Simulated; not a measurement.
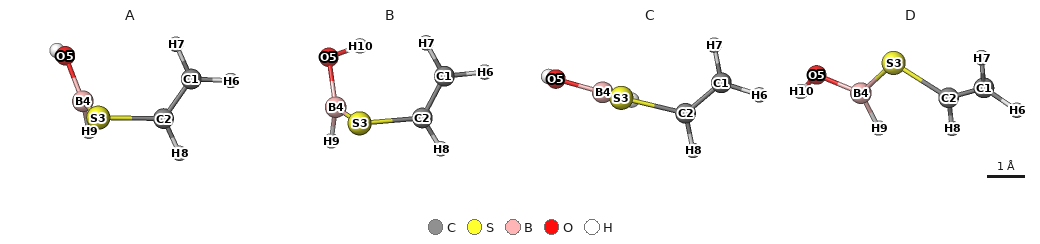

4 geometries from one relaxation of C2H5BOS, in shuffled order. Style: ball-and-stick. Shown at a tilt.

The run was meant to prepare an end point of a later path (torsion) calculation, from a guessed geometry; whether the relaxed structure still is that end point isn't judged here.

Computed with RHF/def2-SVP. Set-up: no spin polarisation; force threshold 0.015 eV/Å; at most 40 steps.

### Order the frames from highest to lowest energy.

B, A, C, D. They are steps 0, 8, 14, 32, at +34.3 kcal/mol, +11.0 kcal/mol, +1.76 kcal/mol relative to the last. The energy falls by 34.3 kcal/mol in 30 accepted moves (32 points after the start). The largest force component goes from 2.3 to 0.0025 eV/Å. The line search rejected the trial steps at points 16, 23 of the run, counted from 0. The forces were under the threshold at step 29 (counted from 0), but the run went on from there. The largest move after the best rigid fit is that of H10, 2.55 Å. Largest moves by element: H 2.55 Å, S 1.81 Å, O 1.02 Å, C 0.82 Å, B 0.50 Å. Some distances before and after: B4–O5 1.426 → 1.342 Å, S3–B4 1.884 → 1.816 Å, C1–H6 1.142 → 1.082 Å, B4–H9 1.255 → 1.200 Å. Bond angles that change, for instance: B4–O5–H10 107.3° → 115.1°, C2–S3–B4 95.9° → 102.8°, C1–C2–S3 118.8° → 123.1°. Among other motions, groups turn about S3–B4 by about 90°, B4–O5 by about 90°, C2–S3 by about 85°.

Limits of the set-up: Hartree-Fock leaves out electron correlation.

Time and hardware: the run behind this (10 atoms in its input) needed 1.9 min of wall time on one thread of Intel Xeon at 2.7 GHz, with a peak memory of 0.2 GiB. Command: `dft run input.yaml --threads 1 --pin off --max-ram 2048MiB --backend cpu --events-out ev --progress --plain --runs-dir out`. The host was shared, so the time is rough. The program was a development build.
